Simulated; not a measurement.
# Barriers and T(E) in SiC/AlN/NbN, part 6 of 6

Wanted: barrier heights, local density of states and T(E) for SiC/AlN/NbN. The semiconductor is SiC zinc blende(111), undoped, with its far face capped by hydrogen, and the metal is NbN rock salt(111), with AlN zinc blende(111) between them (whole bilayers). After relaxation the nearest pair at the metal is Nb–Al at 3.14 Å, at a slant. The common net has a side of 3.111 Å, which strains the semiconductor by +0.4 %, the layer between by +0.0 % and the metal by -0.5 %, against typed lattice constants near PBE's. The first steps treat the bulk crystals alone.

PBE DFT, plane waves, PAW files (the session's first sound run).

So far, transmission at the Fermi level (a spin, zone mean): step 5 (T(E) from the semiconductor into the metal, atomic planes …) 0.00108; step 6 (35 atoms, atomic planes in the barrier 6, gap between the …) 0.00114. Also channels of the lower lead: step 5 0.0278.

### 9. The first cell with another functional

This step: PBEsol DFT, plane waves, PAW files; ballistic transmission by layer matching between semi-infinite leads.

System of this step: SiC/AlN/NbN. The cell holds 33 atoms: 7 C, 7 Si, 9 N, 2 Al, 7 Nb and 1 H. Cell: a = 3.111 Å, b = 3.111 Å, c = 55.081 Å, α = 90.0°, β = 90.0°, γ = 120.0°. Regions: left electrode, 14 atoms (7 C and 7 Si); barrier, 4 atoms (2 N and 2 Al); right electrode, 14 atoms (7 Nb and 7 N). Vacuum lies along c.

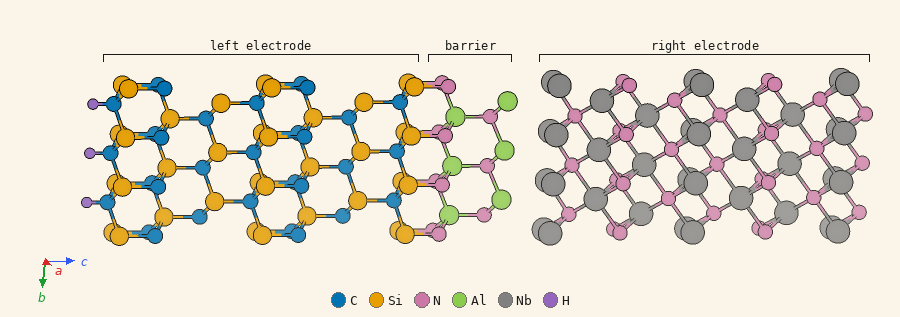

The cell of this step (carbon blue, silicon orange, nitrogen pink, aluminium green, niobium grey, hydrogen purple). Bonds to atoms that aren't drawn are left out. 1×3×1 cells are drawn. Some periodic images of atoms are drawn too.

The first cell is run again with another functional of like gap, which tests the alignment more than the gap.

Input file input.yaml:

```yaml
crystal:
  lattice:
    - [3.111, 0.0, 0.0]
    - [-1.5555, 2.6942050312, 0.0]
    - [0.0, 0.0, 55.0809600296]
  atoms:
    - { symbol: C, position: [0.66666667, 0.33333333, 0.1470562604] }
    - { symbol: Si, position: [0.0, 0.0, 0.1584791955] }
    - { symbol: C, position: [0.0, 0.0, 0.1929234906] }
    - { symbol: Si, position: [0.33333333, 0.66666667, 0.2043464257] }
    - { symbol: C, position: [0.33333333, 0.66666667, 0.2387907208] }
    - { symbol: Si, position: [0.66666667, 0.33333333, 0.2502136559] }
    - { symbol: C, position: [0.66666667, 0.33333333, 0.284657951] }
    - { symbol: Si, position: [0.0, 0.0, 0.2960808861] }
    - { symbol: C, position: [0.0, 0.0, 0.3305251812] }
    - { symbol: Si, position: [0.33333333, 0.66666667, 0.3419481163] }
    - { symbol: C, position: [0.33333333, 0.66666667, 0.3763924114] }
    - { symbol: Si, position: [0.66666667, 0.33333333, 0.3878153466] }
    - { symbol: C, position: [0.66666667, 0.33333333, 0.4224676515] }
    - { symbol: Si, position: [0.0, 0.0, 0.4333504028] }
    - { symbol: "N", position: [0.0, 0.0, 0.465954212] }
    - { symbol: Al, position: [0.33333333, 0.66666667, 0.4787195861] }
    - { symbol: "N", position: [0.33333333, 0.66666667, 0.5123060815] }
    - { symbol: Al, position: [0.66666667, 0.33333333, 0.5259472162] }
    - { symbol: Nb, position: [0.0, 0.0, 0.5727797803] }
    - { symbol: "N", position: [0.33333333, 0.66666667, 0.5937612986] }
    - { symbol: Nb, position: [0.66666667, 0.33333333, 0.6166608139] }
    - { symbol: "N", position: [0.0, 0.0, 0.6399565892] }
    - { symbol: Nb, position: [0.33333333, 0.66666667, 0.6632523646] }
    - { symbol: "N", position: [0.66666667, 0.33333333, 0.68654814] }
    - { symbol: Nb, position: [0.0, 0.0, 0.7098439153] }
    - { symbol: "N", position: [0.33333333, 0.66666667, 0.7331396907] }
    - { symbol: Nb, position: [0.66666667, 0.33333333, 0.7564354661] }
    - { symbol: "N", position: [0.0, 0.0, 0.7797312414] }
    - { symbol: Nb, position: [0.33333333, 0.66666667, 0.8030270168] }
    - { symbol: "N", position: [0.66666667, 0.33333333, 0.8263227922] }
    - { symbol: Nb, position: [0.0, 0.0, 0.8496185675] }
    - { symbol: "N", position: [0.33333333, 0.66666667, 0.8729143429] }
    - { symbol: H, position: [0.66666667, 0.33333333, 0.1270856571] }
kpoints:
  mp_grid: { grid: [12, 12, 1] }
scf:
  occupations: { method: fermi_dirac, width: 0.1 }
  max_iter: 150
hamiltonian:
  xc: pbesol
efield:
  axis: 3
  dipole_correction: true
output:
  transmission:
    kmesh: [18, 18]
    e_range: [-2.5, 2.5]
    de: 0.05
    leads: [[5, 7], [25, 27]]
  dos: { projected: true, e_range: [-6, 5], de: 0.05 }
  write_potential: true
  write_density: true
  volumetric_format: npy
```

The run is started by

```bash
$ dft run input.yaml --threads 4 --pin off --max-ram 16384MiB --backend cpu --events-out ev --progress --plain --runs-dir out
```

Numbers of over 12 decimals in the logs are rounded to 6 here.

What it wrote:

```text
[...]
Crystal: 33 atoms, lattice volume = 461.671 Å³
Basis set: ecut = 420 eV, 8981 PW (Γ)
Bands: 133, of which v1, the nominal top of the filled ones, is band 100 counted from 1 (99 counted from 0)
Symmetry: 6 space group operations
[...]
k-points: 19 of 144 (time reversal used)
[...]
SCF iter   1: F=—  HF=-42039.247235 eV  |F-HF|=—  |Δ(HF+E_count)|=         —  Δρ=1.09e-2  dr2=4.46e0  ethr=1.77e-3  p=-0.164 e·Å  D=-6.45e-2 V/Å  ΔV_dip=3.55 eV  dr2_dipole=9.69e-2  V_vac-E_F(+/−)=7.16/3.60 eV  ⟨swp⟩=8.4  Hψ=13328  notcnv=0  defer=99
[...]
SCF iter  18: F=-42038.982809 eV  HF=-42038.982809 eV  |F-HF|=1.28e-8  |Δ(HF+E_count)|=   1.95e-8  Δρ=1.32e-6  dr2=2.13e-8  ethr=5.03e-11  p=-0.211 e·Å  D=-8.27e-2 V/Å  ΔV_dip=4.56 eV  dr2_dipole=7.43e-15  V_vac-E_F(+/−)=7.42/2.86 eV  ⟨swp⟩=18.0  Hψ=8729  notcnv=0
[...]
SCF 1 converged in 18 iterations: F = -42038.982809 eV  dr2 = 2.13e-8
[...]
transmission: 174 of 1702 steps passed
transmission: 342 of 1702 steps passed
[...]
transmission: 1702 of 1702 steps passed
[...]
SCF converged after 18 iterations
Free energy (F): -42038.982809 eV
[...]
Internal energy: -42038.733151 eV  (E = F + TS)
E sigma→0 (E₀):  -42038.857980 eV
Entropy (-TS):   -0.249658 eV (-7.565 meV/atom)
Fermi energy:    9.460514 eV
Dipole field:    D = -0.082746 V/Å  (p = -0.211113 e·Å, saw-weighted, corrected)
Work function:   Φ+ = 7.4163 eV   Φ− = 2.8584 eV
[...]
--- Band table (eV; the first three rows and the last of 19) ---
  k-point 0: bands = [... 96 lower, 8.1745, 8.1745, 8.2709, 8.6953, 8.6953, 8.8278, 9.3788, 9.3788, ... 29 higher]
  k-point 1: bands = [... 96 lower, 8.1623, 8.3643, 8.4587, 8.7025, 8.9101, 8.9773, 9.3572, 9.4959, ... 29 higher]
  k-point 2: bands = [... 96 lower, 8.3468, 8.5498, 8.7277, 8.8315, 9.2084, 9.3065, 9.4741, 9.8778, ... 29 higher]
  k-point 18: bands = [... 96 lower, 9.0777, 9.2077, 9.5057, 9.7755, 9.8643, 9.9379, 10.2943, 10.3313, ... 29 higher]
--- Transmission ---
  basis      : 73 plane waves across, 46 finite elements along
  points     : 37, standing for a mesh of 18 x 18
[...]
channels       : 2.777778e-2 a spin
[...]
slowest decay  : 0.0835 /Å at (0.4444, 0.0556)
[...]
channels       : 1.672840e0 a spin
[...]
slowest decay  : 0.0104 /Å at (0.2778, 0.1667)
  junction   : crystal 0 to crystal 1, 16.94 to 38.97 Å
    transmission   : 1.340816e-3 a spin
[...]
```

Run time: 2.4 min. Hardware: 4 threads of Arm Neoverse V2, shared host; peak memory 2.3 GiB.

Numbers from this step:

- free energy: -42038.9828 eV
- Fermi energy: 9.461 eV
- transmission at the Fermi level (a spin, zone mean): 0.001341
- potential step in the lower lead: 91 meV
- potential step in the upper lead: 36.2 meV

One spin. Table of transmission, zone mean by energy, zero at the Fermi level:

```csv
energy (eV),"transmission, zone mean"
-2.400,0.00406
-2.200,0.00664
-2.000,0.0360
-1.800,0.0240
-1.600,0.00723
-1.400,2.6e-4
-1.200,0
-1.000,0
-0.800,0
-0.600,0
-0.400,0
-0.200,0
0.000,0.00134
0.200,0.00916
0.400,0.0230
0.600,0.0116
0.800,0.0205
1.000,0.0691
1.050,0.0693
1.200,0.0587
1.400,0.0913
1.600,0.0896
1.650,0.112
1.800,0.103
1.950,0.127
2.000,0.0851
2.200,0.0680
2.300,0.0988
2.400,0.0766
```

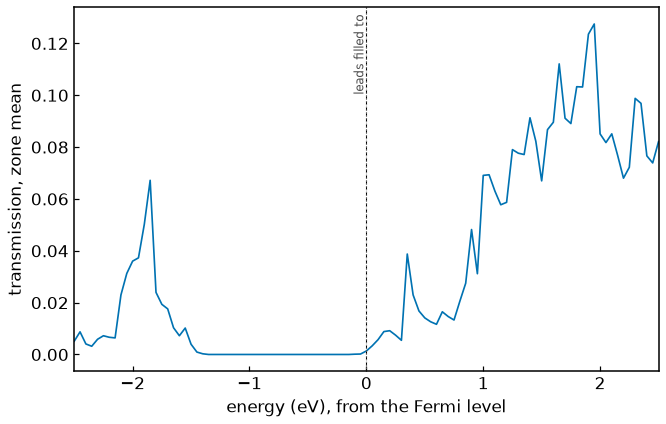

Transmission, zone mean against energy.

One spin. Table of open channels, zone mean by energy, zero at the Fermi level:

```csv
energy (eV),lower lead,upper lead
-2.5000,1.17,0.75
-2.2500,0.769,0.824
-2.0000,0.583,0.975
-1.7500,0.306,1.15
-1.5000,0.157,1.17
-1.2500,0,1.35
-1.0000,0,1.46
-0.7500,0,1.48
-0.5000,0,1.67
-0.2500,0,1.83
0.0000,0.0278,1.67
0.2500,0.0648,1.97
0.5000,0.139,1.95
0.7500,0.176,2.15
1.0000,0.306,2.36
1.2500,0.343,2.41
1.5000,0.398,2.56
1.7500,0.528,2.34
2.0000,0.602,2.08
2.2500,0.713,1.65
2.5000,0.898,1.50
```

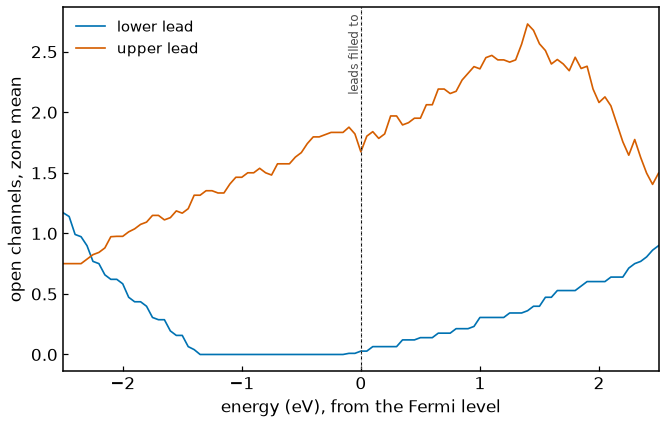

Open channels, zone mean, plotted against energy.

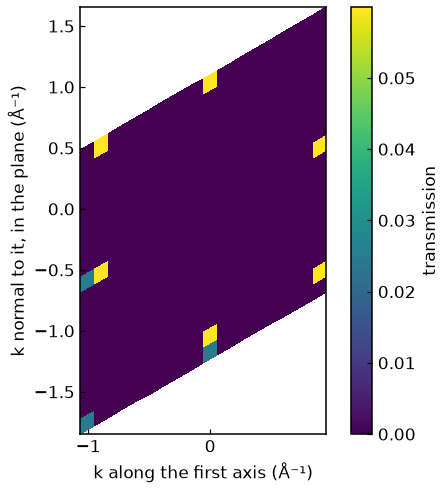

Transmission over k1 and k2. At 0.0000 eV from the Fermi level.

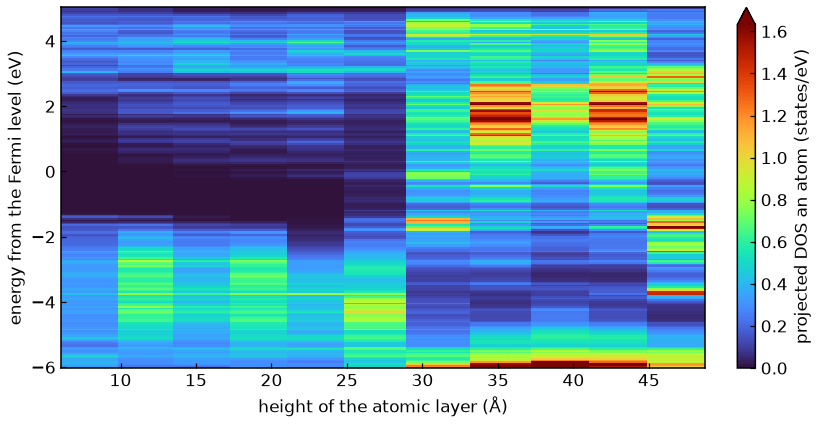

Projected DOS an atom over height of the atomic layer and energy from the Fermi level. Layers: H C Si C Si C Si C Si C Si C Si C Si N Al N Al Nb N Nb N Nb N Nb N Nb N Nb N Nb N; projections on atoms miss part of the total, and the computed bands can run out at the top of the range; a column is the mean of 3 neighbouring layers, the last of those left over.

The semiconductor's channels close between -1.40 and -0.10 eV. In the worse lead the potential repeats within 91 meV, which the program flags as too much for a lead, so a field runs through the lead, as a polar stacking gives, or the lead is short. At one or more of this run's solves the program warned of density in the dipole ramp over its bound, where dipole, forces and levels can be off.

### 10. A repeat with changed settings: output.transmission.temperature = 150.0

This step: PBE DFT, plane waves, PAW files; ballistic transmission by layer matching between semi-infinite leads; changed: output.transmission.temperature = 150.0.

It is meant to test how the leads' temperature enters. Where the input is shown as a difference, that is against the step before, not the twin.

Changes to input.yaml since step 9:

```diff
@@ -45,3 +45,3 @@
 hamiltonian:
-  xc: pbesol
+  xc: pbe
 efield:
@@ -55,2 +55,3 @@
     leads: [[5, 7], [25, 27]]
+    temperature: 150.0
   dos: { projected: true, e_range: [-6, 5], de: 0.05 }
```

What it wrote:

```text
[...]
Crystal: 33 atoms, lattice volume = 461.671 Å³
Basis set: ecut = 420 eV, 8981 PW (Γ)
Bands: 133, of which v1, the nominal top of the filled ones, is band 100 counted from 1 (99 counted from 0)
Symmetry: 6 space group operations
[...]
k-points: 19 of 144 (time reversal used)
[...]
SCF iter   1: F=—  HF=-42639.394331 eV  |F-HF|=—  |Δ(HF+E_count)|=         —  Δρ=6.59e-3  dr2=3.53e0  ethr=1.77e-3  p=-0.164 e·Å  D=-6.45e-2 V/Å  ΔV_dip=3.55 eV  dr2_dipole=6.73e-2  V_vac-E_F(+/−)=7.06/3.50 eV  ⟨swp⟩=7.8  Hψ=12759  notcnv=0  defer=105
[...]
SCF iter  26: F=-42639.225637 eV  HF=-42639.225637 eV  |F-HF|=3.16e-8  |Δ(HF+E_count)|=   2.27e-9  Δρ=9.49e-7  dr2=3.33e-8  ethr=5.03e-11  p=-0.213 e·Å  D=-8.33e-2 V/Å  ΔV_dip=4.59 eV  dr2_dipole=6.72e-10  V_vac-E_F(+/−)=7.36/2.78 eV  ⟨swp⟩=17.0  Hψ=8635  notcnv=0
[...]
SCF 1 converged in 26 iterations: F = -42639.225637 eV  dr2 = 3.33e-8
[...]
transmission: 174 of 1702 steps passed
transmission: 342 of 1702 steps passed
[...]
transmission: 1702 of 1702 steps passed
[...]
SCF converged after 26 iterations
Free energy (F): -42639.225637 eV
[...]
Internal energy: -42638.975191 eV  (E = F + TS)
E sigma→0 (E₀):  -42639.100414 eV
Entropy (-TS):   -0.250446 eV (-7.589 meV/atom)
Fermi energy:    9.590804 eV
Dipole field:    D = -0.083269 V/Å  (p = -0.212448 e·Å, saw-weighted, corrected)
Work function:   Φ+ = 7.3625 eV   Φ− = 2.7759 eV
[...]
--- Band table (eV; the first three rows and the last of 19) ---
  k-point 0: bands = [... 96 lower, 8.3117, 8.3117, 8.4074, 8.8324, 8.8324, 8.9637, 9.5131, 9.5131, ... 29 higher]
  k-point 1: bands = [... 96 lower, 8.2932, 8.5006, 8.5920, 8.8348, 9.0447, 9.1104, 9.4906, 9.6312, ... 29 higher]
  k-point 2: bands = [... 96 lower, 8.4867, 8.6792, 8.8646, 8.9628, 9.3395, 9.4397, 9.5994, 10.0163, ... 29 higher]
  k-point 18: bands = [... 96 lower, 9.2098, 9.3374, 9.6337, 9.9023, 9.9877, 10.0599, 10.4154, 10.4540, ... 29 higher]
--- Transmission ---
  basis      : 73 plane waves across, 46 finite elements along
  points     : 37, standing for a mesh of 18 x 18
[...]
channels       : 2.777778e-2 a spin
[...]
slowest decay  : 0.0853 /Å at (0.4444, 0.0556)
[...]
channels       : 1.672840e0 a spin
[...]
slowest decay  : 0.0103 /Å at (0.2778, 0.1667)
  junction   : crystal 0 to crystal 1, 16.94 to 38.97 Å
    transmission   : 1.081961e-3 a spin
[...]
```

Wall time 2.6 min (4 threads); peak memory 2.3 GiB; 10 min of CPU time.

This step gave:

```
free energy                                         : -42639.2256 eV
Fermi energy                                        : 9.591 eV
transmission at the Fermi level (a spin, zone mean) : 0.001082
potential step in the lower lead                    : 90.8 meV
potential step in the upper lead                    : 36.5 meV
```

One spin. The transmission, zone mean by energy, zero at the Fermi level:

```csv
energy (eV),"transmission, zone mean"
-2.5000,0.00466
-2.2500,0.00571
-2.0000,0.0369
-1.7500,0.0160
-1.5000,4.5e-5
-1.2500,0
-1.0000,0
-0.7500,0
-0.5000,0
-0.2500,0
0.0000,0.00108
0.2500,0.00738
0.5000,0.0136
0.7500,0.0127
1.0000,0.0692
1.2500,0.0756
1.4000,0.0850
1.5000,0.0624
1.6500,0.104
1.7500,0.0931
1.9000,0.115
2.0000,0.0798
2.2500,0.0757
2.3000,0.0803
2.5000,0.0699
```

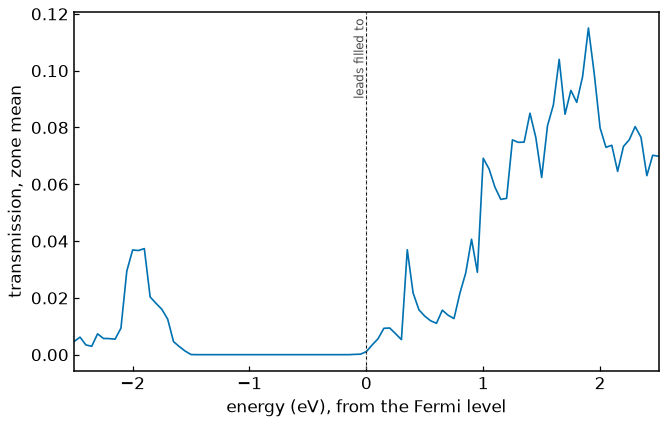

Transmission, zone mean against energy.

One spin. The open channels, zone mean by energy, zero at the Fermi level:

```csv
energy (eV),lower lead,upper lead
-2.500,0.991,0.731
-2.000,0.435,0.975
-1.500,0.00309,1.17
-1.000,0,1.46
-0.500,0,1.67
0.000,0.0278,1.67
0.500,0.139,1.99
1.000,0.306,2.40
1.500,0.398,2.49
2.000,0.602,2.09
2.500,0.898,1.55
```

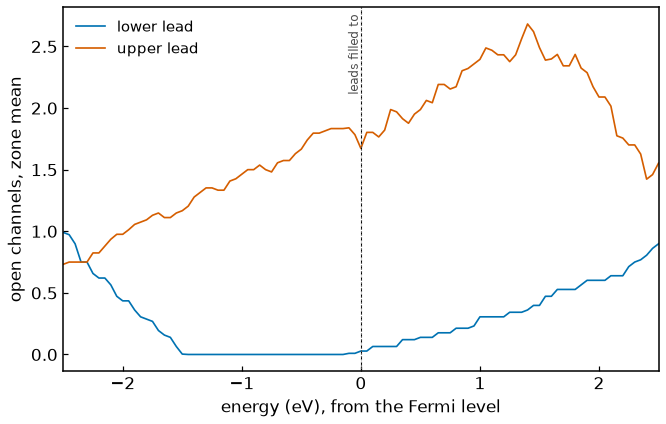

Open channels, zone mean against energy.

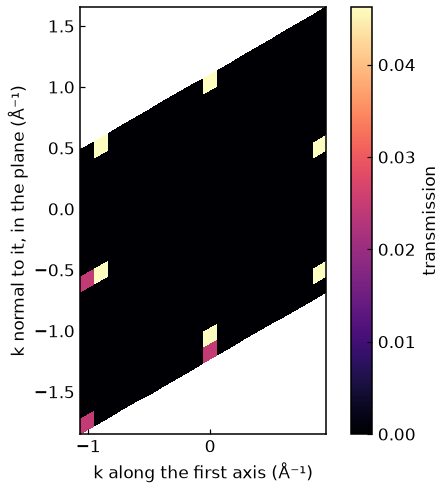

Transmission over k1 and k2. At 0.0000 eV from the Fermi level.

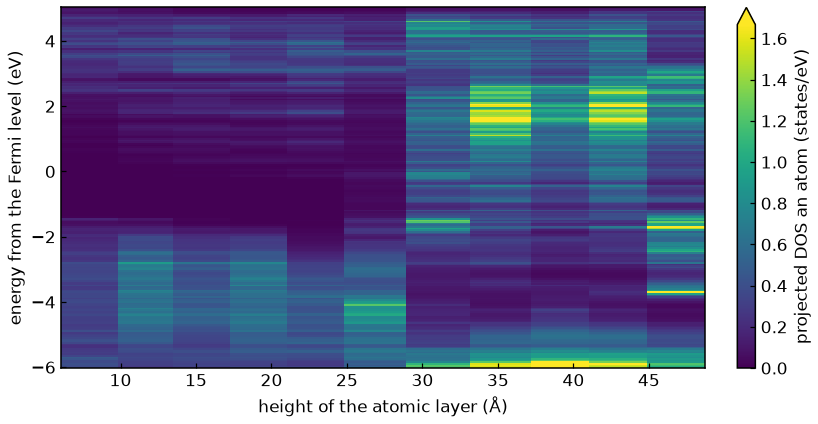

Projected DOS an atom over height of the atomic layer and energy from the Fermi level. Layers: H C Si C Si C Si C Si C Si C Si C Si N Al N Al Nb N Nb N Nb N Nb N Nb N Nb N Nb N; projections on atoms miss part of the total, and the computed bands can run out at the top of the range; a column is the mean of 3 neighbouring layers, the last of those left over.

The temperature enters the conductance and not T(E) itself. This run's window or step doesn't suffice for the thermal average, so it gives no conductance. At one or more of this run's solves the program warned of density in the dipole ramp over its bound, where dipole, forces and levels can be off.

### 11. What came out

```yaml
valence_edge_of_the_semiconductor_lead_against_the_fermi_level_4_planes: -1.50 eV
conduction_edge_of_the_semiconductor_lead_against_the_fermi_level_4_planes: -0.10 eV
valence_edge_of_the_semiconductor_lead_against_the_fermi_level_6_planes: -1.50 eV
conduction_edge_of_the_semiconductor_lead_against_the_fermi_level_6_planes: -0.10 eV
valence_edge_of_the_semiconductor_lead_against_the_fermi_level_8_planes: -1.50 eV
conduction_edge_of_the_semiconductor_lead_against_the_fermi_level_8_planes: -0.10 eV
valence_edge_of_the_semiconductor_lead_against_the_fermi_level_pbesol: -1.40 eV
conduction_edge_of_the_semiconductor_lead_against_the_fermi_level_pbesol: -0.10 eV
```

What this shows: The metal's Fermi level lies at the conduction edge of the semiconductor (edges at -1.50 and -0.10 eV), so no Schottky barrier is left for electrons in the semiconductor, and the layer between limits the current. The edges are read from the typed mesh and energy grid, to 0.05 eV at best; the semiconductor's potential still steps by 91 meV a period, so they depend on where the lead is cut. Adding 4 atomic planes to the layer under the metal moves the conduction edge by +0.00 eV, about one grid step or less. PBEsol moves the edges to -1.40 and -0.10 eV, 1.30 eV apart on the grid against 1.40 eV. The semiconductor is undoped and only a few nanometres thick, with its far face capped by hydrogen. A semilocal functional narrows gaps, and the two barriers add up to the gap, so their sum is too small. No spin-orbit coupling, phonons, disorder or image charges enter; the interfaces are ordered, one cell wide and lattice-matched by strain. Semilocal gaps are too small, which can bring a band edge of the barrier nearer to the Fermi level than it is.

[Logs are printed without paths, hosts, clocks, repeated set-up lines and the standing remarks that a program may print on its own settings, such as how far it seeks lower states.]

[Hosts, paths, dates, database ids (printed as entryN), source tags and the programs' standing remarks are cut or masked in the printed files.]
